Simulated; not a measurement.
# InP/GaAs: short-period superlattices, part 5 of 5

Wanted: band edges and complex bands along the stacking of InP/GaAs. The crystals are InP zinc blende(111) and GaAs zinc blende(111), on a common net of side 4.14 Å (-1.8 % and +1.8 % against typed lattice constants near PBE's). Layer spacings come from each crystal relaxed along the normal on that net, and the joins take the mean spacing. The stacks are then relaxed. The first steps treat the bulk crystals alone. r2SCAN has lattice constants of its own, so the true strain differs.

r2SCAN DFT, plane waves, PAW files (the session's first sound run).

So far, gap on path (eV): step 3 (band edges, strain -0.0176, crystal InP zinc blende(111)) 1.07; step 5 (the bulk crystal and its band edges, strain 0.0182, crystal GaAs zinc …) 0.389; step 7 (band edges of the superlattice, atomic layers of each crystal 6×6, k-mesh 8×8×2) 0.688.

### 10. Band edges of the superlattice, atomic layers of each crystal 6×2, k-mesh 8×8×2

Another period, with its own band edges.

Input file input.yaml:

```yaml
crystal:
  lattice:
    - [4.14, 0.0, 0.0]
    - [-2.07, 3.5853451717, 0.0]
    - [2.07, -1.1951150572, 13.5071646121]
  atoms:
    - { symbol: P, position: [0.0008667487, -0.0008667487, -0.0025900008] }
    - { symbol: In, position: [0.3126985028, 0.6873014972, 0.0619121275] }
    - { symbol: P, position: [0.249715411, 0.750284589, 0.2508800459] }
    - { symbol: In, position: [0.5614434034, 0.4385565966, 0.3156935824] }
    - { symbol: P, position: [0.498427437, 0.501572563, 0.5047115795] }
    - { symbol: In, position: [-0.1898728291, 0.1898728291, 0.5696111052] }
    - { symbol: As, position: [-0.255139431, 0.255139431, 0.7653930897] }
    - { symbol: Ga, position: [0.0590894925, 0.9409105075, 0.8227022648] }
kpoints:
  mp_grid: { grid: [8, 8, 2] }
  band_path: { path: [VBM, CBM], npoints: 24 }
scf:
  occupations: { method: fixed }
  max_iter: 120
hamiltonian:
  xc: r2scan
output:
  eigenvalues: true
  write_potential: true
  write_density: true
  volumetric_format: npy
```

On the command line:

```
$ dft run input.yaml --threads 4 --pin off --max-ram 8192MiB --backend cpu --events-out ev --progress --plain --runs-dir out
```

Numbers of over 12 decimals in the logs are rounded to 6 here.

The log of the run:

```text
[...]
Crystal: 8 atoms, lattice volume = 200.491 Å³
Basis set: ecut = 500 eV, 5077 PW (Γ), exchange–correlation on 128×128×432 points (64 copies of the dense FFT grid, shifted against one another)
Bands: 50, of which v1, the nominal top of the filled ones, is band 41 counted from 1 (40 counted from 0)
Symmetry: 2 space group operations
[...]
k-points: 42 of 128 (time reversal used)
[...]
SCF iter   1: F=—  HF=-27770.915204 eV  |F-HF|=—  |Δ(HF+E_count)|=         —  Δρ=6.98e-3  dr2=6.64e-2  dr2_τ=3.63e-2  ethr=1.77e-3  ⟨swp⟩=5.8  Hψ=7922  notcnv=0  defer=251
[...]
SCF iter   8: F=-27770.943534 eV  HF=-27770.943535 eV  |F-HF|=4.80e-8  |Δ(HF+E_count)|=   5.88e-8  Δρ=2.90e-6  dr2=6.67e-8  dr2_τ=1.48e-9  ethr=1.22e-10  ⟨swp⟩=12.3  Hψ=9923  notcnv=0
SCF 1 converged in 8 iterations: F = -27770.943534 eV  dr2 = 6.67e-8
[...]
SCF converged after 8 iterations
Free energy (F): -27770.943534 eV
[...]
Internal energy: -27770.943534 eV  (E = F + TS)
E sigma→0 (E₀):  -27770.943534 eV
Fermi energy:    6.811045 eV
[...]
--- Band table (eV; the first three rows and the last of 42) ---
  k-point 0: bands = [... 37 lower, 6.2794, 6.7667, 6.8110, 6.8110, 7.6181, 8.3381, 8.8503, 9.0428, ... 5 higher]
  k-point 1: bands = [... 37 lower, 6.5740, 6.5740, 6.6510, 6.6511, 8.0190, 8.7784, 8.8251, 8.9286, ... 5 higher]
  k-point 2: bands = [... 37 lower, 5.7410, 6.2819, 6.5643, 6.6248, 8.6756, 9.1671, 9.6357, 9.7889, ... 5 higher]
  k-point 41: bands = [... 37 lower, 4.8391, 5.0279, 5.4914, 5.5792, 8.8614, 9.1974, 9.3550, 9.4601, ... 5 higher]
```

Elapsed: 98 s, on 4 threads of Arm Neoverse V1, shared host; peak memory 1.2 GiB.

Numbers from this step:

- gap on the k-mesh: 0.8070 eV
- gap on path: 0.8070 eV, by band count; negative where bands overlap
- edge places on path: 0, 0 1/A along the path

Levels at VBM (eV): -6.03, -3.79, -3.49, -1.07, -1.07, -0.66, -0.66, -0.53, -0.53, -0.04, 0.00, 0.00, 0.81, 1.53, 2.04, 2.23, 4.29, 4.30, 4.30, 4.94, 4.94.

The searched edges give 0.807 eV, as on the mesh.

Between step 7 and this run (8 atoms and atomic layers of each crystal 6×2) the value for the gap on path moves from 0.688 eV to 0.807 eV.

### 11. Minibands and complex bands along the stacking, atomic layers of each crystal 6×2

This step: r2SCAN DFT, plane waves, PAW files; complex bands by layer matching along the plane's normal.

The whole cell is now the period, so open channels are minibands and Im kz is the decay through the stack.

input.yaml, as its differences from that of step 10:

```diff
@@ -16,3 +16,2 @@
   mp_grid: { grid: [8, 8, 2] }
-  band_path: { path: [VBM, CBM], npoints: 24 }
 scf:
@@ -24,4 +23,6 @@
   eigenvalues: true
-  write_potential: true
-  write_density: true
-  volumetric_format: npy
+  transmission:
+    leads: [[0, 0]]
+    kpoints: [[0.0, 0.0], [0.5, 0.0]]
+    e_range: [-1.5, 2.31]
+    de: 0.05
```

The log of the run:

```text
[...]
Crystal: 8 atoms, lattice volume = 200.491 Å³
Basis set: ecut = 500 eV, 5077 PW (Γ), exchange–correlation on 128×128×432 points (64 copies of the dense FFT grid, shifted against one another)
Bands: 50, of which v1, the nominal top of the filled ones, is band 41 counted from 1 (40 counted from 0)
Symmetry: 2 space group operations
[...]
k-points: 42 of 128 (time reversal used)
[...]
SCF iter   1: F=—  HF=-27770.915204 eV  |F-HF|=—  |Δ(HF+E_count)|=         —  Δρ=6.98e-3  dr2=6.64e-2  dr2_τ=3.63e-2  ethr=1.77e-3  ⟨swp⟩=5.8  Hψ=7922  notcnv=0  defer=251
[...]
SCF iter   8: F=-27770.943534 eV  HF=-27770.943535 eV  |F-HF|=4.80e-8  |Δ(HF+E_count)|=   5.88e-8  Δρ=2.90e-6  dr2=6.67e-8  dr2_τ=1.48e-9  ethr=1.22e-10  ⟨swp⟩=12.3  Hψ=9923  notcnv=0
SCF 1 converged in 8 iterations: F = -27770.943534 eV  dr2 = 6.67e-8
[...]
transmission: 19 of 38 steps passed
transmission: 38 of 38 steps passed
SCF converged after 8 iterations
Free energy (F): -27770.943534 eV
[...]
Internal energy: -27770.943534 eV  (E = F + TS)
E sigma→0 (E₀):  -27770.943534 eV
Fermi energy:    6.811045 eV
[...]
--- Band table (eV; the first three rows and the last of 42) ---
  k-point 0: bands = [... 37 lower, 6.2794, 6.7667, 6.8110, 6.8110, 7.6181, 8.3381, 8.8503, 9.0428, ... 5 higher]
  k-point 1: bands = [... 37 lower, 6.5740, 6.5740, 6.6510, 6.6511, 8.0190, 8.7784, 8.8251, 8.9286, ... 5 higher]
  k-point 2: bands = [... 37 lower, 5.7410, 6.2819, 6.5643, 6.6248, 8.6756, 9.1671, 9.6357, 9.7889, ... 5 higher]
  k-point 41: bands = [... 37 lower, 4.8391, 5.0279, 5.4914, 5.5792, 8.8614, 9.1974, 9.3550, 9.4601, ... 5 higher]
--- Transmission ---
  basis      : 151 plane waves across, 19 finite elements along
  points     : 2, as listed
[...]
channels       : 0.000000e0 a spin
[...]
slowest decay  : 0.0592 /Å at (0.0000, 0.0000)
```

Elapsed: 43 s, on 4 threads; peak memory 1.3 GiB; 2.8 min of CPU time.

Numbers from this step:

* decay constant at the filling level, zone centre: 0.0592 Å⁻¹
* decay constant at the filling level, slowest listed point: 0.0592 Å⁻¹

Lower lead, k parallel (0, 0); values up to 1.334 1/Å, a degenerate pair printed once or twice; energies at which all values exceed this have no row. Table of Im kz of the slowest decaying states by energy, zero at the highest filled level on the SCF mesh:

| energy (eV) | decay 1 (Å⁻¹) | decay 2 (Å⁻¹) | decay 3 (Å⁻¹) | decay 4 (Å⁻¹) |
| --- | --- | --- | --- | --- |
| -1.500 | 0.0106 | 0.438 | 0.438 | 1.22 |
| -1.000 | 0.0527 | 0.0527 | 1.13 | 1.20 |
| -0.500 | 1.02 | 1.15 | - | - |
| 0.000 | 0.00387 | 0.00469 | 0.0249 | 0.887 |
| 0.500 | 0.0581 | 0.304 | 0.735 | 1.06 |
| 1.000 | 0.379 | 0.536 | 1.01 | - |
| 1.500 | 0.0530 | 0.321 | 0.409 | 0.960 |
| 2.000 | 0.414 | 0.904 | 0.904 | 1.23 |

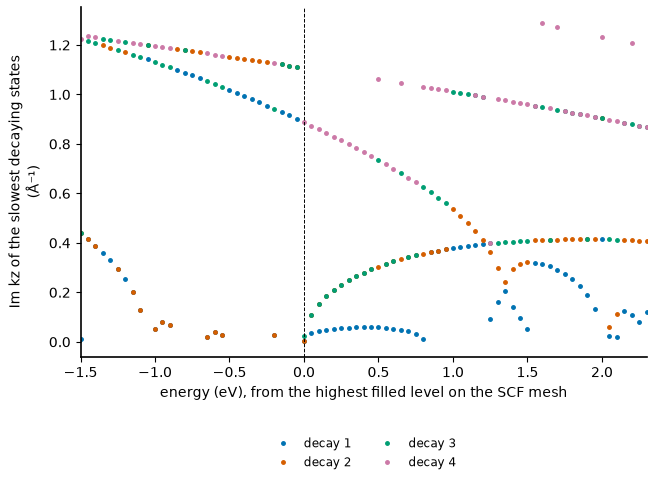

Im kz of the slowest decaying states against energy.

Lower lead, k parallel (0, 0). The Re kz of states that move upwards by energy, zero at the highest filled level on the SCF mesh:

| energy (eV) | channel 1 (Å⁻¹) | channel 2 (Å⁻¹) | channel 3 (Å⁻¹) |
| --- | --- | --- | --- |
| -1.5000 | - | - | - |
| -1.2500 | -0.193 | - | - |
| -1.0000 | -0.161 | - | - |
| -0.7500 | -0.130 | -0.0960 | -0.0960 |
| -0.5000 | -0.0972 | 0.0425 | 0.0426 |
| -0.2500 | -0.0598 | 0.210 | 0.210 |
| 0.0000 | - | - | - |
| 0.2500 | - | - | - |
| 0.5000 | - | - | - |
| 0.7500 | - | - | - |
| 1.0000 | 0.0792 | - | - |
| 1.2500 | - | - | - |
| 1.5000 | - | - | - |
| 1.7500 | 0.138 | - | - |
| 2.0000 | -0.165 | 0.203 | - |
| 2.2500 | - | - | - |

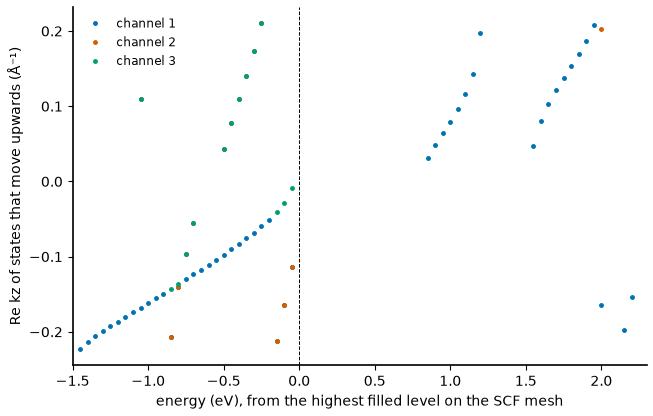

Re kz of states that move upwards against energy.

Lower lead, k parallel (0.5, 0); values up to 1.334 1/Å, a degenerate pair printed once or twice; energies at which all values exceed this have no row. Im kz of the slowest decaying states against energy, zero at the highest filled level on the SCF mesh:

```csv
energy (eV),decay 1 (Å⁻¹),decay 2 (Å⁻¹),decay 3 (Å⁻¹),decay 4 (Å⁻¹)
-1.5000,0.245,0.994,-,-
-1.2500,0.0176,0.260,0.958,-
-1.0000,0.0292,0.0299,0.269,0.920
-0.7500,0.101,0.203,0.275,0.882
-0.5000,0.131,0.271,0.276,0.843
-0.2500,0.149,0.275,0.316,0.802
0.0000,0.158,0.271,0.348,0.759
0.2500,0.162,0.264,0.371,0.714
0.5000,0.160,0.254,0.389,0.667
0.7500,0.152,0.241,0.401,0.615
1.0000,0.138,0.224,0.409,0.559
1.2500,0.114,0.202,0.414,0.496
1.5000,0.0694,0.174,0.415,0.424
1.7500,0.131,0.334,0.414,-
2.0000,0.215,0.410,-,-
2.2500,0.0756,0.0946,0.404,-
```

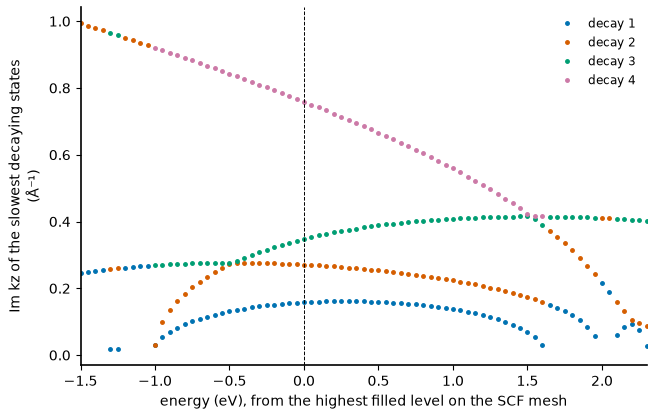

Im kz of the slowest decaying states, plotted against energy.

At the listed wavevectors the last open channel is at -0.05 eV and the next at +0.85 eV on the grid. At +0.40 eV, the grid energy nearest the filling level (the middle of the gap on the SCF mesh), the slowest state at the listed wavevectors decays with κ = 0.0592 Å⁻¹, its amplitude falling by e over 17 Å.

### 12. Relaxation, stack InP 2 / GaAs 2, atomic layers of each crystal 2×2

This step: r2SCAN DFT, plane waves, PAW files.

System of this step: InP (2) / GaAs (2). The cell holds 4 atoms: 1 P, 1 In, 1 As and 1 Ga. Cell: a = 4.140 Å, b = 4.140 Å, c = 7.069 Å, α = 73.0°, β = 107.0°, γ = 120.0°. Regions: 0: InP, 2 atoms (1 P and 1 In); 1: GaAs, 2 atoms (1 As and 1 Ga). The structure's axis is c.

The stack is relaxed at a fixed cell, since the spacings at the joins were only estimated. The total length stays as laid.

Input file input.yaml:

```yaml
crystal:
  lattice:
    - [4.14, 0.0, 0.0]
    - [-2.07, 3.5853451717, 0.0]
    - [-2.07, 1.1951150572, 6.6527167981]
  atoms:
    - { symbol: P, position: [0.0, 0.0, 0.0] }
    - { symbol: In, position: [0.3770603293, 0.6229396707, 0.1311809879] }
    - { symbol: As, position: [0.5025923189, 0.4974076811, 0.5077769566] }
    - { symbol: Ga, position: [0.8744680105, 0.1255319895, 0.6234040314] }
kpoints:
  mp_grid: { grid: [8, 8, 4] }
scf:
  occupations: { method: fixed }
  max_iter: 120
hamiltonian:
  xc: r2scan
output:
  eigenvalues: false
  forces: true
relax:
  f_tol: 0.02
  max_steps: 40
```

The log of the run:

```text
[...]
Crystal: 4 atoms, lattice volume = 98.748 Å³
Basis set: ecut = 500 eV, 2491 PW (Γ), exchange–correlation on 128×128×216 points (64 copies of the dense FFT grid, shifted against one another)
Bands: 28, of which v1, the nominal top of the filled ones, is band 23 counted from 1 (22 counted from 0)
Symmetry: 2 space group operations
k-points: 78 of 256 (time reversal used)
[...]
atom   4  Ga    -0.00001289     0.00000744    -0.00300575
  max |Σ_I F_I| component: 3.68e-5 eV/Å
--- Relaxed structure (5 steps of the walk, 5 accepted, 0 SCFs on fresh bases) ---
  F+E_penalty+E_count = -15027.47446700 eV   max|allowed force component| = 5.760e-3 eV/Å
  atoms:
    - { symbol: P, position: [-0.00363836, 0.00363836, -0.010883] }
    - { symbol: In, position: [0.373528, 0.626472, 0.120645] }
    - { symbol: As, position: [0.506039, 0.493961, 0.518048] }
    - { symbol: Ga, position: [0.878192, 0.121808, 0.634551] }
[...]
[key lines of the parts left out:]
SCF converged after 2 iterations
Free energy (F): -15027.474467 eV
Fermi energy:    6.906512 eV
```

Elapsed: 53 s, on 4 threads; peak memory 0.73 GiB.

Relaxation path:

```csv
step,energy less that of the first step (eV),largest force component (eV/Å)
1,0.0000,1.1820
2,-0.1352,0.4029
3,-0.1465,0.0996
4,-0.1470,0.0207
5,-0.1470,0.0058
```

The atoms that moved most (Å):

```csv
atom,dx,dy,dz,length
Ga4,0.000,0.000,0.074,0.074
P1,0.000,0.000,-0.072,0.072
In2,0.000,0.000,-0.070,0.070
As3,0.000,0.000,0.068,0.068
```

Final coordinates:

```cif
data_structure
_symmetry_space_group_name_H-M 'P 1'
_symmetry_Int_Tables_number 1
_cell_length_a 4.1400
_cell_length_b 4.1400
_cell_length_c 7.0691
_cell_angle_alpha 72.973
_cell_angle_beta 107.027
_cell_angle_gamma 120.000
_cell_volume 98.75
loop_
_atom_site_label
_atom_site_type_symbol
_atom_site_fract_x
_atom_site_fract_y
_atom_site_fract_z
_atom_site_occupancy
P1 P 0.99636 0.00364 0.98912 1
In2 In 0.37353 0.62647 0.12065 1
As3 As 0.50604 0.49396 0.51805 1
Ga4 Ga 0.87819 0.12181 0.63455 1
```

The largest force component on a free atom ends at 0.0058 eV/Å.

### 13. Band edges of the superlattice, atomic layers of each crystal 2×2, k-mesh 8×8×4

Another period, with its own band edges.

Input file input.yaml:

```yaml
crystal:
  lattice:
    - [4.14, 0.0, 0.0]
    - [-2.07, 3.5853451717, 0.0]
    - [-2.07, 1.1951150572, 6.6527167981]
  atoms:
    - { symbol: P, position: [-0.0036383624, 0.0036383624, -0.0108826609] }
    - { symbol: In, position: [0.3735279588, 0.6264720412, 0.1206454342] }
    - { symbol: As, position: [0.5060391884, 0.4939608116, 0.5180480156] }
    - { symbol: Ga, position: [0.8781918738, 0.1218081262, 0.6345511871] }
kpoints:
  mp_grid: { grid: [8, 8, 4] }
  band_path: { path: [VBM, CBM], npoints: 24 }
scf:
  occupations: { method: fixed }
  max_iter: 120
hamiltonian:
  xc: r2scan
output:
  eigenvalues: true
  write_potential: true
  write_density: true
  volumetric_format: npy
```

The log of the run:

```text
[...]
Crystal: 4 atoms, lattice volume = 98.748 Å³
Basis set: ecut = 500 eV, 2491 PW (Γ), exchange–correlation on 128×128×216 points (64 copies of the dense FFT grid, shifted against one another)
Bands: 28, of which v1, the nominal top of the filled ones, is band 23 counted from 1 (22 counted from 0)
Symmetry: 2 space group operations
[...]
k-points: 78 of 256 (time reversal used)
[...]
--- Band table (eV; the first three rows and the last of 78) ---
  k-point 0: bands = [... 19 lower, 5.7784, 6.8896, 6.9063, 6.9065, 7.5678, 8.5096, 11.0883, 11.0885, ... 1 higher]
  k-point 1: bands = [... 19 lower, 5.8917, 5.8921, 6.6988, 6.6990, 8.1032, 9.0036, 11.3865, 11.3868, ... 1 higher]
  k-point 2: bands = [... 19 lower, 6.1073, 6.1078, 6.3975, 6.3977, 8.2359, 9.1554, 11.7145, 11.7149, ... 1 higher]
  k-point 77: bands = [... 19 lower, 3.8834, 4.1286, 4.8689, 5.1851, 9.2694, 9.8545, 11.8073, 12.0086, ... 1 higher]
[key lines of the parts left out:]
SCF converged after 7 iterations
Free energy (F): -15027.474467 eV
Fermi energy:    6.906544 eV
```

It took 35 s on 4 threads; peak memory 0.71 GiB; 2.3 min of CPU time.

The searched edges give 0.660 eV, as on the mesh.

Between step 7 and this run (4 atoms and atomic layers of each crystal 2×2) the value for the gap on path moves from 0.688 eV to 0.660 eV.

### 14. Minibands and complex bands along the stacking, atomic layers of each crystal 2×2, k-mesh 8×8×4

This step: r2SCAN DFT, plane waves, PAW files; complex bands by layer matching along the plane's normal.

The whole cell is now the period, so open channels are minibands and Im kz is the decay through the stack.

input.yaml, as its differences from that of step 13:

```diff
@@ -12,3 +12,2 @@
   mp_grid: { grid: [8, 8, 4] }
-  band_path: { path: [VBM, CBM], npoints: 24 }
 scf:
@@ -20,4 +19,6 @@
   eigenvalues: true
-  write_potential: true
-  write_density: true
-  volumetric_format: npy
+  transmission:
+    leads: [[0, 0]]
+    kpoints: [[0.0, 0.0], [0.0104, -0.0208]]
+    e_range: [-1.5, 2.16]
+    de: 0.05
```

The log of the run:

```text
[...]
Crystal: 4 atoms, lattice volume = 98.748 Å³
Basis set: ecut = 500 eV, 2491 PW (Γ), exchange–correlation on 128×128×216 points (64 copies of the dense FFT grid, shifted against one another)
Bands: 28, of which v1, the nominal top of the filled ones, is band 23 counted from 1 (22 counted from 0)
Symmetry: 2 space group operations
[...]
k-points: 78 of 256 (time reversal used)
[...]
k-point 2: bands = [... 19 lower, 6.1073, 6.1078, 6.3975, 6.3977, 8.2359, 9.1554, 11.7145, 11.7149, ... 1 higher]
  k-point 77: bands = [... 19 lower, 3.8834, 4.1286, 4.8689, 5.1851, 9.2694, 9.8545, 11.8073, 12.0086, ... 1 higher]
--- Transmission ---
  basis      : 151 plane waves across, 9 finite elements along
  points     : 2, as listed
[...]
channels       : 0.000000e0 a spin
[...]
slowest decay  : 0.0499 /Å at (0.0000, 0.0000)
[key lines of the parts left out:]
SCF converged after 7 iterations
Free energy (F): -15027.474467 eV
Fermi energy:    6.906544 eV
```

Run time: 24 s. Hardware: 4 threads; peak memory 0.84 GiB; 95 s of CPU time.

Lower lead, k parallel (0, 0); values up to 1.5 1/Å, a degenerate pair printed once or twice; energies at which all values exceed this have no row. Im kz of the slowest decaying states against energy, zero at the highest filled level on the SCF mesh:

```csv
energy (eV),decay 1 (Å⁻¹),decay 2 (Å⁻¹),decay 3 (Å⁻¹),decay 4 (Å⁻¹)
-1.500,0.405,0.405,1.20,1.21
-1.000,1.09,1.17,1.17,-
-0.500,0.949,1.13,1.13,-
0.000,0.00386,0.0081,0.0147,0.801
0.500,0.0444,0.296,0.296,0.630
1.000,0.367,0.367,0.392,0.993
1.500,0.0924,0.216,0.396,0.396
2.000,0.251,0.399,0.399,0.886
```

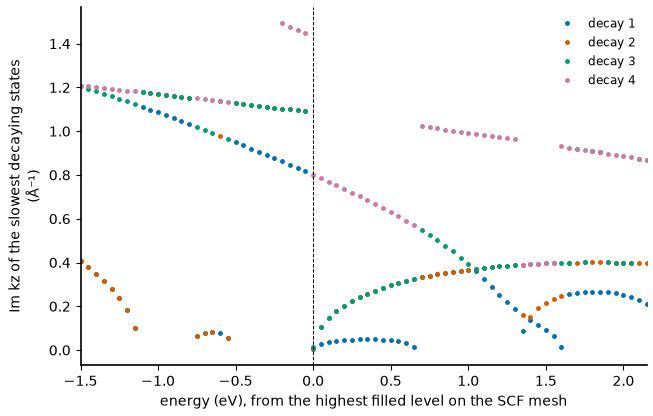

Im kz of the slowest decaying states against energy.

At the listed wavevectors the last open channel is at +0.00 eV and the next at +0.70 eV on the grid. At +0.35 eV, the grid energy nearest the filling level (the middle of the gap on the SCF mesh), the slowest state at the listed wavevectors decays with κ = 0.0499 Å⁻¹, its amplitude falling by e over 20 Å.

### 15. A check of the settings

This step: r2SCAN DFT, plane waves, PAW files; complex bands by layer matching along the plane's normal; changed: basis.ecutwfc = "300 eV", scf.algorithm = "direct_min", magnetization = {"spin_polarized": true}.

This run repeats an earlier one, its twin (the minibands run), with four settings changed (starting moments or atoms, scf.algorithm, basis.ecutwfc, magnetization.spin_polarized; files written aside). It is meant to test how the run responds to these settings.

input.yaml, the sections that differ from step 14:

```yaml
crystal:
  lattice:
    - [4.14, 0.0, 0.0]
    - [-2.07, 3.5853451717, 0.0]
    - [-2.07, 1.1951150572, 6.6527167981]
  atoms:
    - { symbol: P, position: [-0.0036383624, 0.0036383624, -0.0108826609], spin: 0.2 }
    - { symbol: In, position: [0.3735279588, 0.6264720412, 0.1206454342], spin: 0.2 }
    - { symbol: As, position: [0.5060391884, 0.4939608116, 0.5180480156], spin: 0.2 }
    - { symbol: Ga, position: [0.8781918738, 0.1218081262, 0.6345511871], spin: 0.2 }
scf:
  occupations: { method: fixed }
  max_iter: 120
  algorithm: direct_min
basis:
  ecutwfc: "300 eV"
magnetization:
  spin_polarized: true
# kpoints, hamiltonian, output: as in step 14
```

The log of the run:

```text
Error: inconsistent input (scf.occupations.method, magnetization): a σ = 0 step fill (method: fixed, or a smearing width below the step floor) with no hard lock on the total moment puts the same N_el/2 bands in each spin channel, which gives a total moment of zero, but the starting moments sum to +0.8000 μB; make the starting moments (crystal.atoms[].spin / magnetization.per_species / magnetization.initial_magnetization) sum to zero, or set magnetization.spin_locking.lock_magnetization: hard with an even integer magnetization.initial_magnetization, or use a smearing method with a finite width, such as fermi_dirac
```

It took 0.14 s on 4 threads; peak memory 0.11 GiB.

The input was rejected at the start.

The program's message: “Error: inconsistent input (scf.occupations.method, magnetization): a σ = 0 step fill (method: fixed, or a smearing width below the step floor) with no hard lock on the total moment puts the same N_el/ …”

### 16. What came out

```
gap, 6+6 layers                                    : 0.688 eV
gap, 6+2 layers                                    : 0.807 eV
gap, 2+2 layers                                    : 0.660 eV
least decay at +0.35 eV, listed points, 6+6 layers : 0.048 Å⁻¹
least decay at +0.40 eV, listed points, 6+2 layers : 0.0592 Å⁻¹
least decay at +0.35 eV, listed points, 2+2 layers : 0.0499 Å⁻¹
```

What this shows: The gap is smallest for 2+2 layers and largest for 6+2, a spread of 0.15 eV (0.660 to 0.807 eV). Only the first crystal's layer differs between these two. Thickening the second crystal alone, from 2 to 6 planes, takes the gap from 0.807 to 0.688 eV. r2SCAN still narrows gaps, if less than LDA and GGA do.

[Logs are printed without paths, hosts, clocks, repeated set-up lines and the standing remarks that a program may print on its own settings, such as how far it seeks lower states.]

[Hosts, paths, dates, database ids (printed as entryN), source tags and the programs' standing remarks are cut or masked in the printed files.]
